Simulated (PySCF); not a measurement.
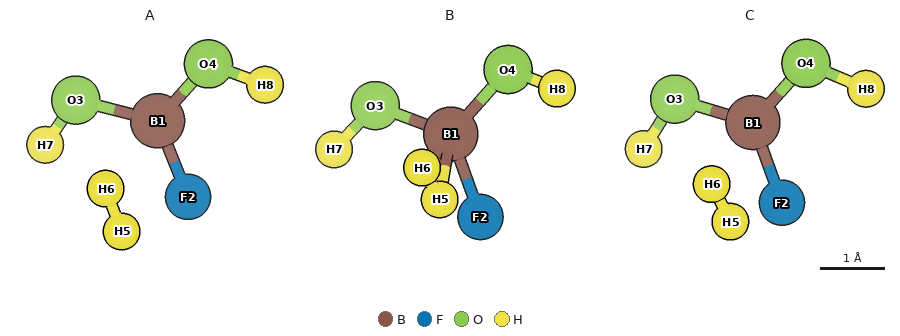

3 geometries from one relaxation of BH₄O₂F (started from a transition state, displaced along its imaginary mode), in shuffled order. A ball-and-stick model, seen from a free direction.

Computed with PySCF 2.14.0, RKS PBE0-D4/def2-TZVP, density fitting. 

Put them in the order of the run, from the start to the converged end.

B, C, A. They are steps 0, 5, 37, at +156.9 kJ/mol, +35.1 kJ/mol relative to the last. The energy falls by 156.9 kJ/mol in 37 geometry steps. The atom that moves furthest after the best rigid fit is H5 (1.15 Å). Largest moves by element: H 1.15 Å, F 0.59 Å, B 0.46 Å, O 0.12 Å. Some distances before and after: B1–H5 1.517 → 3.090 Å, B1–H6 1.601 → 3.000 Å, H5–H6 0.668 → 0.747 Å, B1–F2 1.415 → 1.345 Å. Bond angles that change, for instance: O3–B1–O4 113.8° → 119.3°. The run took 3.9 min on 4 threads of Arm Neoverse V2, on a shared host.
